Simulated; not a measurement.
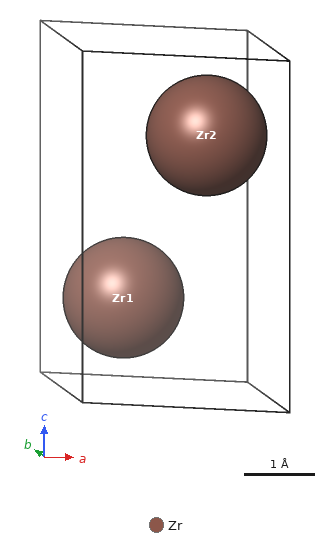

Fig. 1: The input geometry (spheres-only view of the cell of the calculation, seen slightly off an axis; atoms are numbered from 1 in the order of the input). An atom can appear more than once, as a periodic image.

Single-point calculation, with input and output: Zr

- system: Zr (2 atoms in the cell)
- method: DFT, LDA, plane waves, PAW, Ueff = 30 eV on Zr f

**Input**
```yaml
crystal:
  lattice:
    - [3.1425458233, 0.0, 0.0]
    - [-1.5712729116, 2.7215245155, 0.0]
    - [0.0, 0.0, 5.0964383167]
  atoms:
    - { symbol: Zr, position: [0.3333333333, 0.6666666667, 0.25] }
    - { symbol: Zr, position: [0.6666666667, 0.3333333333, 0.75] }
kpoints:
  mp_grid: { grid: [14, 14, 8] }
  band_path:
    path:
      - [0.0, 0.0, 0.0]
      - [0.5, 0.0, 0.0]
      - [0.3333333333, 0.3333333333, 0.0]
      - [0.0, 0.0, 0.0]
      - [0.0, 0.0, 0.5]
      - [0.5, 0.0, 0.5]
      - [0.3333333333, 0.3333333333, 0.5]
      - [0.0, 0.0, 0.5]
      - [0.5, 0.0, 0.5]
    npoints: 8
scf:
  occupations: { method: fermi_dirac, width: 0.1 }
  max_iter: 60
hamiltonian:
  xc: lda
  pseudopotentials: { kind: paw }
  hubbard: { sites: [{ species: Zr, l: f, u_eff: 30.0 }] }
output:
  forces: true
  stress: true
  eigenvalues: true
  populations: true
```

Run on 1 thread of Arm Neoverse V1, 112 GiB of memory available, shared host.

Launch command:
```bash
dft run input.yaml --threads 1 --pin off --max-ram 2048MiB --backend cpu --events-out ev --progress --plain --runs-dir out
```

**Output**
```
Error: inconsistent input (hamiltonian.hubbard.sites[].l, hamiltonian.hubbard.sites[].shell): the file of Zr doesn't list 4f, and it can't be added: PBE doesn't bind the shell 4f of the free atom, whose level lies at +1.03 eV. Type an atom or ion with it (hamiltonian.pseudopotentials.projection_atoms), take another file or name another shell
```

**Outcome**

- outcome: refused by the program
- space group (tolerance 0.01 Å): P6₃/mmc (194)

**What went wrong**

A setting was made wrong on purpose: a U on a shell that isn't there (`hamiltonian.hubbard`). The program refused the input: “inconsistent input (hamiltonian.hubbard.sites[].l, hamiltonian.hubbard.sites[].shell): the file of Zr doesn't list 4f, and it can't be added: PBE doesn't bind the shell 4f of the free atom, whose level lies at +1.03 eV …”

The run behind this (2 atoms in its input) lasted 0.17 s of wall time on one thread of Arm Neoverse V1. The machine was shared, and the program was a development build.
